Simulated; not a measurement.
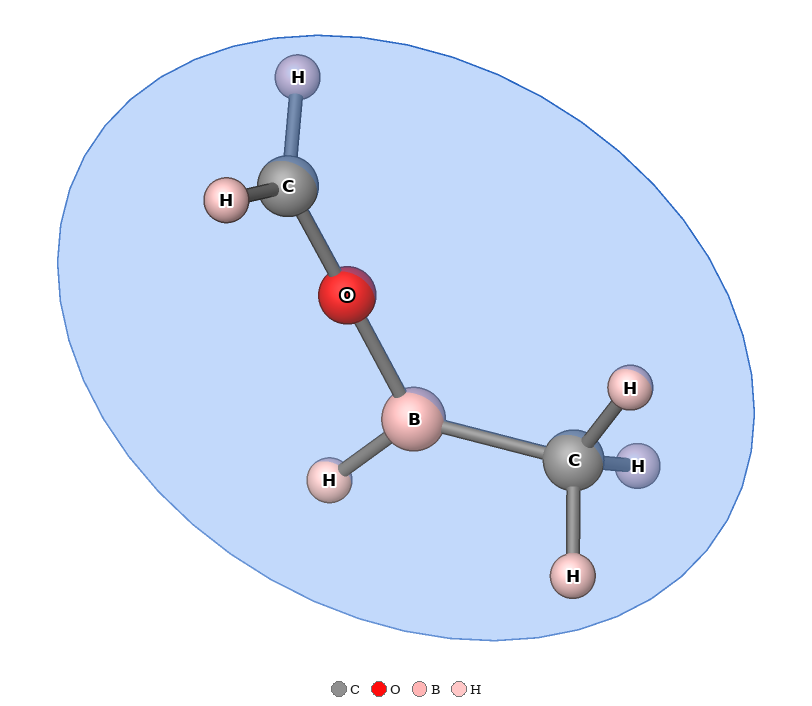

All proper rotation axes (lines) and mirror planes (discs) of the structure are drawn in. Depth is shown by fading: the farther an atom, the more it takes the colour of the background. State: charge +1, singlet. The computed structure is the end point of a PBE-D4/def2-SVP optimisation. No frequency run is at hand to confirm it as a minimum.

Name the symmetry elements and the point group.

It has 1 mirror plane. Point group Cs. The group has 2 operations. The geometry is achiral, and symmetry allows a dipole moment.

A run of the calculation behind this (10 atoms in its input) took 27 s (wall time) on 2 threads of Intel Xeon at 2.5 GHz. The host was shared, so the time is rough. The program was a development build.
